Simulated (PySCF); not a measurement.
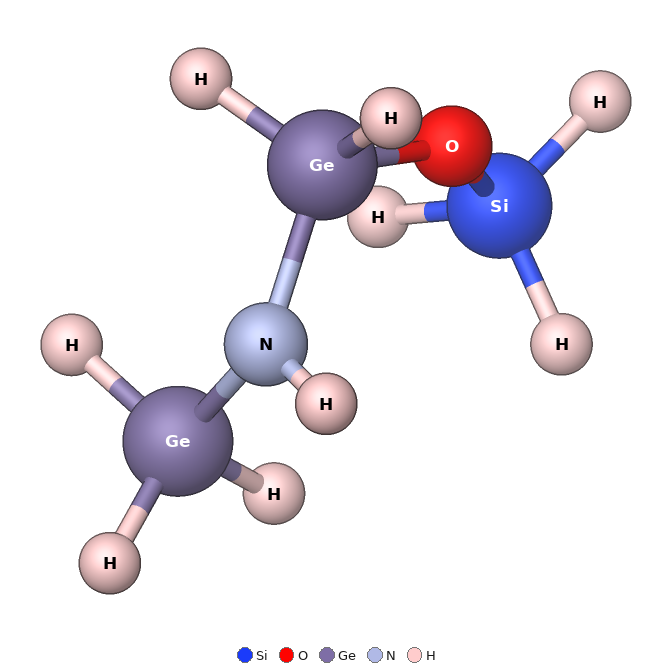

The geometry was computed by an optimisation with GFN2-xTB. No frequency run is at hand to confirm it as a minimum. Level of theory: CAM-B3LYP/def2-SVPD, gas phase (PySCF 2.14.0). Excitations: vertical, linear response.

Q: Estimate the lowest vertical singlet excitation.

A: 6.25 eV.

Q: Give the brightest of the 8 lowest singlets at this level.

A: 7.86 eV.

Q: Give the mean static polarisability at this level.

A: 92.8 bohr³.

Q: Give the dipole moment at this level.

A: 1.06 D.

The geometry is semi-empirical. Around Ge, Si such bond lengths and angles can be off by a tenth of an ångström or more and by several degrees, and values that hang on the shape move with them.

Cost: the TDDFT CAM-B3LYP/def2-SVPD run behind this (14 atoms in its input) took 38 s (wall time) on one thread (processor not recorded).
